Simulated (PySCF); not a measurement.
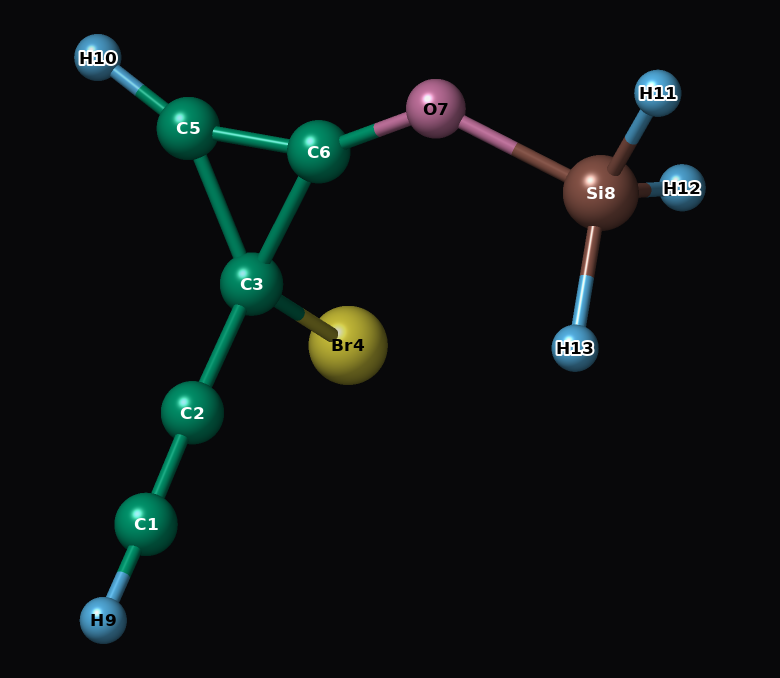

Computed geometry: GFN2-xTB optimisation. No frequency run is at hand to confirm it as a minimum. Method: B3LYP/pcJ-1 (pcSseg-1 on Br) indirect spin-spin coupling, non-relativistic, gas phase (PySCF 2.14.0). Isotopes: 13C, 1H, 17O, 29Si.

Give the spin–spin coupling constants of these pairs, with the number of bonds between them: O7/Si8, Si8/H12, Si8/H11, Si8/H13, C6/Si8, C3/Si8, C5/Si8.

```
    pair  bonds apart  J (Hz)
 O7, Si8            1   −26.0
Si8, H12            1  −246.4
Si8, H11            1  −251.4
Si8, H13            1  −239.1
 C6, Si8            2     3.2
 C3, Si8            3    −4.4
 C5, Si8            3    −3.8
```

The geometry is semi-empirical. Around Br, Si such bond lengths and angles can be off by a tenth of an ångström or more and by several degrees, and values that hang on the shape move with them.

Time and hardware: the PySCF run behind this (13 atoms in its input) took 2.8 min of wall time on one thread of Arm Neoverse N1, with a peak memory of 1.2 GiB. The host was shared, so the time is rough.
